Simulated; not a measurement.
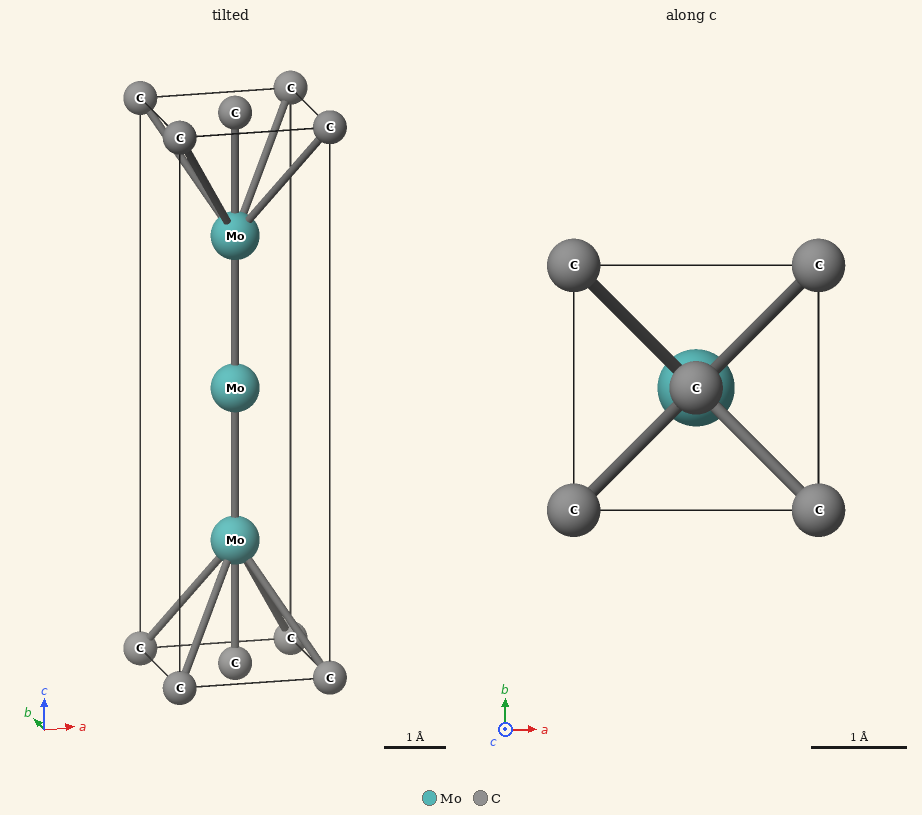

View slightly off an axis and along the c axis, drawn as a ball-and-stick model. One conventional unit cell is framed, with atoms on its boundary repeated. Cell: a = 2.58 Å, b = 2.58 Å, c = 9.47 Å, α = 90.00°, β = 90.00°, γ = 90.00°.

The structure comes from a random cell made by a generator, so it need not be a real form of the compound. Earlier steps of the study, as a rule a relaxation of our own, may have changed the cell and positions, so they can lie some per cent off the listed ones. It was run through an electronic-structure code as a DFT input.

Q: Summary of the structure:

A: Formula: Mo3C2. Space group P4/mmm (No. 123), lattice primitive tetragonal. It has 5 atoms to the cell (3 Mo, 2 C). Mo takes two kinds of site: 2h with five Mo and five C (about 2.6 Å to Mo, 2.1 to 2.8 Å to C); 1d with six Mo in an octahedral arrangement at about 2.6 Å. The bonds build a three-dimensional framework.

Calculation details: unnamed code, DFT PBE, scalar-relativistic, plane waves, PAW; 420 eV cutoff, a 14×14×4 mesh of k-points, Gaussian smearing of 0.1 eV, no spin polarisation.

Q: Does it come out as a metal, or with a gap?

A: A metal: bands cross the Fermi level.

Q: How are the electrons shared out in a Bader analysis?

A: Mo -0.05 to +0.37 e; C -0.43 to -0.25 e.

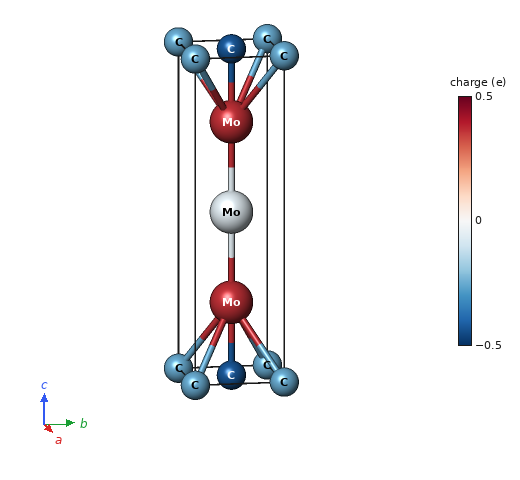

The atoms coloured by those charges. The run's cell of 5 atoms is drawn.

Q: Can this geometry be taken as optimised?

A: Yes. All forces vanish to within 0.01 eV/Å. The pressure is 0.0 GPa, close to zero.
